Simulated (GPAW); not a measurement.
## Collinear magnetic orders of Ni5 on Cu4 001 with GPAW

Does Ni5 on Cu4 001 prefer parallel or opposed moments, or none?

Program: GPAW 26.7.0. Level of theory: PBE; plane waves with GPAW's PAW setups, scalar-relativistic. Results are calculated unless marked as measured.

## Step 1: Set-up

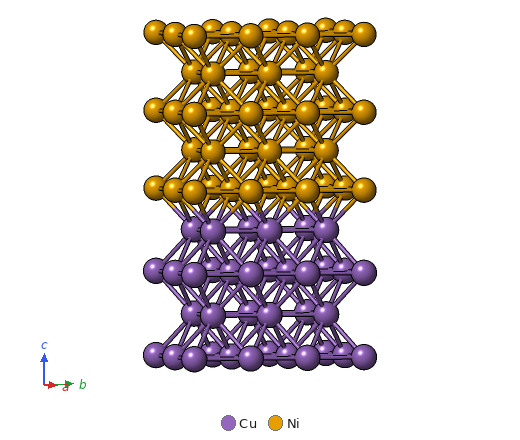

Start, viewed from the side, with the c axis up; copper purple, nickel orange. 2×3×1 cells are drawn. Some periodic images of atoms are drawn too.

The cell holds 9 atoms: 4 Cu and 5 Ni. Its edges and angles: a = 2.556 Å, b = 2.556 Å, c = 25.827 Å, α = 90.0°, β = 90.0°, γ = 90.0°. ideal sites on the substrate's mesh, layer spacings from atomic volumes, unrelaxed, 12 A of vacuum. Vacuum lies along c.

Coordinates:

```cif
data_structure
_symmetry_space_group_name_H-M 'P 1'
_symmetry_Int_Tables_number 1
_cell_length_a 2.5562
_cell_length_b 2.5562
_cell_length_c 25.8274
_cell_angle_alpha 90.000
_cell_angle_beta 90.000
_cell_angle_gamma 90.000
_cell_volume 168.76
loop_
_atom_site_label
_atom_site_type_symbol
_atom_site_fract_x
_atom_site_fract_y
_atom_site_fract_z
_atom_site_occupancy
Cu1 Cu 0.00000 0.00000 0.23231 1
Cu2 Cu 0.50000 0.50000 0.30223 1
Cu3 Cu 0.00000 0.00000 0.37216 1
Cu4 Cu 0.50000 0.50000 0.44208 1
Ni5 Ni 0.00000 0.00000 0.50933 1
Ni6 Ni 0.50000 0.50000 0.57392 1
Ni7 Ni 0.00000 0.00000 0.63851 1
Ni8 Ni 0.50000 0.50000 0.70310 1
Ni9 Ni 0.00000 0.00000 0.76769 1
```

## Step 2: Start 1: ferro +++++

Parallel moments need no larger cell; this start tests for a ferromagnetic state only.

order1.py

```python
import json
import numpy as np
from ase import Atoms
from ase.parallel import paropen, parprint
from gpaw import GPAW

atoms = Atoms(['Cu', 'Cu', 'Cu', 'Cu', 'Ni', 'Ni', 'Ni', 'Ni', 'Ni'],
    cell=[[2.556191, 0.0, 0.0],
         [0.0, 2.556191, 0.0],
         [0.0, 0.0, 25.827433]],
    scaled_positions=[[0.0, 0.0, 0.232311],
         [0.5, 0.5, 0.302233],
         [0.0, 0.0, 0.372155],
         [0.5, 0.5, 0.442077],
         [0.0, 0.0, 0.509333],
         [0.5, 0.5, 0.573922],
         [0.0, 0.0, 0.638511],
         [0.5, 0.5, 0.7031],
         [0.0, 0.0, 0.767689]],
    pbc=True,
    magmoms=[0.0, 0.0, 0.0, 0.0, 0.8, 0.8, 0.8, 0.8, 0.8])
atoms.calc = GPAW(mode={'name': 'pw', 'ecut': 450},
    xc='PBE',
    kpts={'size': (18, 18, 1), 'gamma': True},
    occupations={'name': 'fermi-dirac', 'width': 0.05},
    convergence={'density': 1e-05, 'energy': 1e-05},
    maxiter=200,
    mixer={'name': 'pulay', 'beta': 0.03, 'nmaxold': 8, 'weight': 100},
    symmetry={'tolerance': 1e-4},
    txt='order1.txt')
e = atoms.get_potential_energy(force_consistent=True)
res = {'free_energy': e, 'energy_sigma0': atoms.get_potential_energy(), 'fermi_energy': atoms.calc.get_fermi_level()}
res['moments'] = atoms.get_magnetic_moments().tolist()
res['total'] = atoms.get_magnetic_moment()
parprint('site moments (muB):', np.round(res['moments'], 3))
parprint(f"total moment: {res['total']:.3f} muB")
parprint(f'free energy: {e:.6f} eV')
atoms.calc.write('order1.gpw')
with paropen('results.json', 'w') as f:
    json.dump(res, f)
```

The run is started by

```console
> OMP_NUM_THREADS=1 mpirun -n 4 gpaw python order1.py > order1.log
```

Numbers of over 12 decimals in the logs are rounded to 6 here.

The log of the run:

```text
site moments (muB): [-0.001 -0.001 -0.005 -0.003  0.471  0.639  0.697  0.688  0.773]
total moment: 3.059 muB
free energy: -49.298169 eV

--- order1.txt ---
Input parameters:
  mode=PW(ecut=450),
  convergence={'density': 1e-05, 'energy': 1e-05},
  kpts=MonkhorstPack(size=(18, 18, 1), gamma=True),
  maxiter=200,
  mixer=Pulay(name='pulay', nmaxold=8, beta=0.03, weight=100, sigma=0.015, g_ss=None),
  occupations=Occupations(name='fermi-dirac', width=0.05),
  symmetry=Symmetry(tolerance=0.0001),
  xc=XC(name='PBE')

Diagonalizing LCAO Hamiltonian
Converting LCAO to pw mode
   .-----.
  /|     |
 * |     |
 | |     |
 | |     |
 | |     |
 | |     |
 | |     |
 | |     |
 Ni|     |
 | |     |
 | | Ni  |
 | |     |
 | |     |
 Ni|     |
 | | Ni  |
 | |     |
 | |     |
 Ni|     |
 | | Cu  |
 | |     |
 | |     |
 Cu|     |
 | | Cu  |
 | |     |
 | |     |
 | |     |
 Cu|     |
 | |     |
 | |     |
 | |     |
 | |     |
 | .-----.
 |/     /
 *-----*

Atoms  # Å, Bohr magnetons
|   | symbol |        x |        y |         z |    initial magnetic moments |
|---|--------|----------|----------|-----------|-----------------------------|
| 0 |     Cu | 0.000000 | 0.000000 |  5.999997 | ( 0.0000,  0.0000,  0.0000) |
| 1 |     Cu | 1.278096 | 1.278096 |  7.805903 | ( 0.0000,  0.0000,  0.0000) |
| 2 |     Cu | 0.000000 | 0.000000 |  9.611808 | ( 0.0000,  0.0000,  0.0000) |
| 3 |     Cu | 1.278096 | 1.278096 | 11.417714 | ( 0.0000,  0.0000,  0.0000) |
| 4 |     Ni | 0.000000 | 0.000000 | 13.154764 | ( 0.0000,  0.0000,  0.8000) |
| 5 |     Ni | 1.278096 | 1.278096 | 14.822932 | ( 0.0000,  0.0000,  0.8000) |
| 6 |     Ni | 0.000000 | 0.000000 | 16.491100 | ( 0.0000,  0.0000,  0.8000) |
| 7 |     Ni | 1.278096 | 1.278096 | 18.159268 | ( 0.0000,  0.0000,  0.8000) |
| 8 |     Ni | 0.000000 | 0.000000 | 19.827436 | ( 0.0000,  0.0000,  0.8000) |

Unit cell  # Å
| periodic |        x |        y |         z |   lengths |    angles |
|----------|----------|----------|-----------|-----------|-----------|
|      yes | 2.556191 | 0.000000 |  0.000000 |  2.556191 | 90.000000 |
|      yes | 0.000000 | 2.556191 |  0.000000 |  2.556191 | 90.000000 |
|      yes | 0.000000 | 0.000000 | 25.827433 | 25.827433 | 90.000000 |

Number of symmetries: 8

BZ-sampling:
  Number of BZ points: 324
  Number of IBZ points: 55

  Monkhorst-Pack size: [18, 18, 1]
  Monkhorst-Pack shift: [0.027778, 0.027778, 0.0]

K-points  # in reciprocal-cell coordinates
|     |                                coordinates |     weight |
|-----|--------------------------------------------|------------|
|   0 | ( -0.00000000,  -0.00000000,   0.00000000) | 0.00308642 |
|   1 | (  0.05555556,  -0.00000000,   0.00000000) | 0.01234568 |
|   2 | (  0.05555556,   0.05555556,   0.00000000) | 0.01234568 |
|   3 | (  0.11111111,  -0.00000000,   0.00000000) | 0.01234568 |
|   4 | (  0.11111111,   0.05555556,   0.00000000) | 0.02469136 |
|   5 | (  0.11111111,   0.11111111,   0.00000000) | 0.01234568 |
|   6 | (  0.16666667,  -0.00000000,   0.00000000) | 0.01234568 |
|   7 | (  0.16666667,   0.05555556,   0.00000000) | 0.02469136 |
|   8 | (  0.16666667,   0.11111111,   0.00000000) | 0.02469136 |
|   9 | (  0.16666667,   0.16666667,   0.00000000) | 0.01234568 |
| ... |                                            |            |
|  54 | (  0.50000000,   0.50000000,   0.00000000) | 0.00308642 |

Plane wave coefficients: 3708
Cutoff: 450.000000 eV

Spin-components: 2 (collinear spins)
Bands:           81
Projectors:      54
Spin-degeneracy: 1
Datatype:        complex128

Parallelization:
  kpt:    4
  domain: 1
  band:   1

Density:
  Valence electrons: 124.0
  Components: 2
  Grid points: [ 14  14 128]
  Charge: 0.0  # |e|

Potential:
  Grid points: [ 14  14 128]

species:
  Cu:
    name:    Copper
    Z:       29.0
    valence: 11
    core:    18
    charge:  0.0  # [|e|]
    compensation charges:
      type: gauss
      rc: 0.33  # [Å]
      lmax: 2
    cutoffs:
      filter: 2.06  # [Å]
      core: 2.43  # [Å]
    projectors
    | kind |    occ | energy [eV] | rcut [Å] |
    |------|--------|-------------|----------|
    |   4s |  1.000 |      -4.609 |    1.164 |
    |   4p |  0.000 |      -0.698 |    1.164 |
    |   3d | 10.000 |      -5.039 |    1.058 |
    |    s |        |      22.603 |    1.164 |
    |    p |        |      26.513 |    1.164 |
    |    d |        |      22.172 |    1.058 |

    Using partial waves for Cu as LCAO basis

  Ni:
    name:    Nickel
    Z:       28.0
    valence: 16
    core:    12
    charge:  0.0  # [|e|]
    compensation charges:
      type: gauss
      rc: 0.36  # [Å]
      lmax: 2
    cutoffs:
      filter: 2.14  # [Å]
      core: 1.98  # [Å]
    projectors
    | kind |    occ | energy [eV] | rcut [Å] |
    |------|--------|-------------|----------|
    |   4s |  2.000 |      -5.642 |    1.164 |
    |   3p |  6.000 |     -71.394 |    1.207 |
    |   4p |  0.000 |      -1.226 |    1.207 |
    |   3d |  8.000 |      -8.875 |    1.138 |
    |    s |        |      21.570 |    1.164 |
    |    d |        |      18.337 |    1.138 |

    Using partial waves for Ni as LCAO basis

Reference energy: -386925.799601  # eV

eigensolver:
  PPCG
  Converge bands: occupied
  niter=2

density mixing:
  Pulay-Mixer
  Linear mixing parameters: 0.03
  Old densities: 8
  Fourier metric: weight=100, sigma=0.015

occupation numbers:
  Fermi-Dirac:
    width: 0.0500  # eV

poisson solver:
  ecut: 3600.000000  # eV

xc functional:
  name: PBE with 2 nearest neighbor stencil

convergence criteria:
- Maximum integral of absolute [dens]ity change: 1e-05 electrons / valence electron
- Maximum [total energy] change in last 3 cyles: 1e-05 eV / valence electron
- Maximum integral of absolute [eigenst]ate change: 4e-08 eV^2 / valence electron
maximum number of iterations: 200

SCF iterations
|iter     |      energy | eigst |  dens |  magmom |
|---------|-------------|-------|-------|---------|
|iter:   1|       0s |  -74.638387 | +0.52 |       |  +4.0036|
|iter:   2|      11s | -227.638856 | +1.30 | -0.73 |  +3.8911|
|iter:   3|      21s |  -59.720219 | +0.71 | -0.45 |  +3.8821|
|iter:   4|      31s |  -50.835642 | +0.60 | -0.92 |  +3.8676|
|iter:   5|      41s |  -50.402889 | -0.74 | -1.28 |  +3.8456|
|iter:   6|      51s |  -49.771635 | -1.64 | -1.28 |  +3.7833|
|iter:   7|      61s |  -49.479359 | -2.19 | -1.38 |  +3.7443|
|iter:   8|      71s |  -49.197851 | -2.07 | -1.47 |  +3.6584|
|iter:   9|      81s |  -49.107310 | -2.42 | -1.57 |  +3.6026|
|iter:  10|      91s |  -49.114555 | -2.60 | -1.70 |  +3.5356|
[... 36 iterations left out ...]
|iter:  47|     438s |  -49.255941c| -7.86c| -4.58 |  +3.0593|
|iter:  48|     444s |  -49.255939c| -7.79c| -4.64 |  +3.0594|
|iter:  49|     449s |  -49.255938c| -8.08c| -4.73 |  +3.0594|
|iter:  50|     454s |  -49.255938c| -8.10c| -4.77 |  +3.0593|
|iter:  51|     459s |  -49.255937c| -8.40c| -4.84 |  +3.0593|
|iter:  52|     464s |  -49.255936c| -8.57c| -4.87 |  +3.0593|
|iter:  53|     469s |  -49.255936c| -8.71c| -4.88 |  +3.0593|
|iter:  54|     474s |  -49.255935c| -8.76c| -4.91 |  +3.0593|
|iter:  55|     479s |  -49.255935c| -8.76c| -4.95 |  +3.0593|
|iter:  56|     484s |  -49.255934c| -8.50c| -5.00c|  +3.0594|

Converged in 56 steps
Energy contributions relative to reference atoms: (reference = -386925.799601)

Energy contributions:
  Kinetic:         -19.072255
  Coulomb:          16.850172
  Zero:              1.073756
  External:          0.000000
  Xc:              -48.065372
  Entropy:          -0.084469
  Spinorbit:         0.000000
  ----------------------------
  Free energy:     -49.298169
  Extrapolated:    -49.255934

dipole moment: (-26.735294, -26.735294, -0.036819)  # |e|*Ang

Total magnetic moment: (0.000000, 0.000000, 3.059381)

Local magnetic moments
|        x |        y |         z |
|----------|----------|-----------|
| 0.000000 | 0.000000 | -0.000831 |  # Cu   0
| 0.000000 | 0.000000 | -0.000975 |  # Cu   1
| 0.000000 | 0.000000 | -0.004721 |  # Cu   2
| 0.000000 | 0.000000 | -0.003078 |  # Cu   3
| 0.000000 | 0.000000 |  0.470505 |  # Ni   4
| 0.000000 | 0.000000 |  0.639400 |  # Ni   5
| 0.000000 | 0.000000 |  0.696995 |  # Ni   6
| 0.000000 | 0.000000 |  0.688055 |  # Ni   7
| 0.000000 | 0.000000 |  0.773079 |  # Ni   8

Fermi level: 3.164
Eigenvalues  # (at kpt = [-0.000, -0.000, 0.000])
| band index |      eig [eV] | occ [0-1] |      eig [eV] | occ [0-1] |
|------------|---------------|-----------|---------------|-----------|
|          0 |       -61.004 |     1.000 |       -60.165 |     1.000 |
|        ... |               |           |               |           |
|         58 |         2.079 |     1.000 |         2.586 |     1.000 |
|         59 |         2.259 |     1.000 |         2.623 |     1.000 |
|         60 |         2.268 |     1.000 |         2.889 |     0.996 |
|         61 |         2.350 |     1.000 |         3.117 |     0.721 |
|         62 |         2.350 |     1.000 |         3.117 |     0.721 |
|         63 |         2.521 |     1.000 |         3.154 |     0.550 |
|         64 |         2.642 |     1.000 |         3.339 |     0.030 |
|         65 |         2.654 |     1.000 |         3.475 |     0.002 |
|         66 |         2.654 |     1.000 |         3.519 |     0.001 |
|         67 |         3.413 |     0.007 |         3.519 |     0.001 |
|         68 |         4.354 |     0.000 |         4.383 |     0.000 |
|         69 |         5.689 |     0.000 |         5.679 |     0.000 |
|         70 |         7.588 |     0.000 |         7.573 |     0.000 |
|         71 |         8.422 |     0.000 |         8.397 |     0.000 |
|         72 |        10.061 |     0.000 |        10.065 |     0.000 |
|        ... |               |           |               |           |
|         80 |        18.252 |     0.000 |        17.257 |     0.000 |

No gap
No difference between direct/indirect transitions
```

Elapsed: 8.5 min, on 4 MPI ranks of Intel Xeon at 2.60GHz (Ice Lake), shared host; peak memory 1.5 GiB.

Spin moment in the augmentation sphere by atom:

```csv
atom,spin moment in the augmentation sphere (μB)
Cu1,-0.001
Cu2,-0.001
Cu3,-0.005
Cu4,-0.003
Ni5,0.471
Ni6,0.639
Ni7,0.697
Ni8,0.688
Ni9,0.773
```

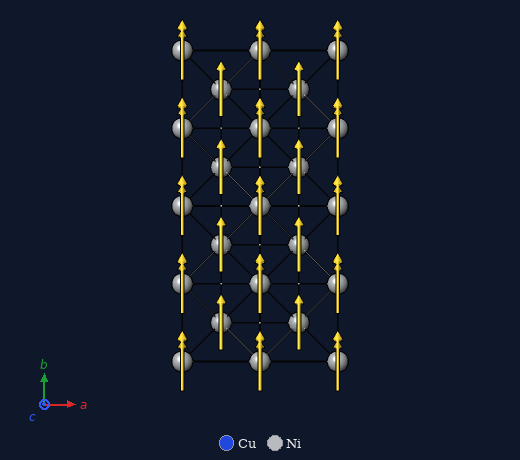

Spin moment in the augmentation sphere as arrows, the longest 0.773 μB. Up and down stand for the sign. Arrows give size and sign along the axis of quantisation, drawn up and down the page. 2×4×1 cells are drawn. Some periodic images of atoms are drawn too.

This step gave:

```
magnetization : 3.059 μB
final state   : ferromagnetic
```

After 56 cycles the largest moment stands at 0.773 μB.

(Continued in part 2 of 2.)

[Logs and program files are shortened in this print: banners, set-up blocks, solver, clock and traceback lines can be left out without a mark of their own.]

[Logs are printed without paths, hosts, clocks, repeated set-up lines and the standing remarks that a program may print on its own settings, such as how far it seeks lower states.]

[Hosts, paths, dates, database ids (printed as entryN), source tags and the programs' standing remarks are cut or masked in the printed files.]

[Where a cell is said to come from a database of computed structures, the database is the Materials Project.]
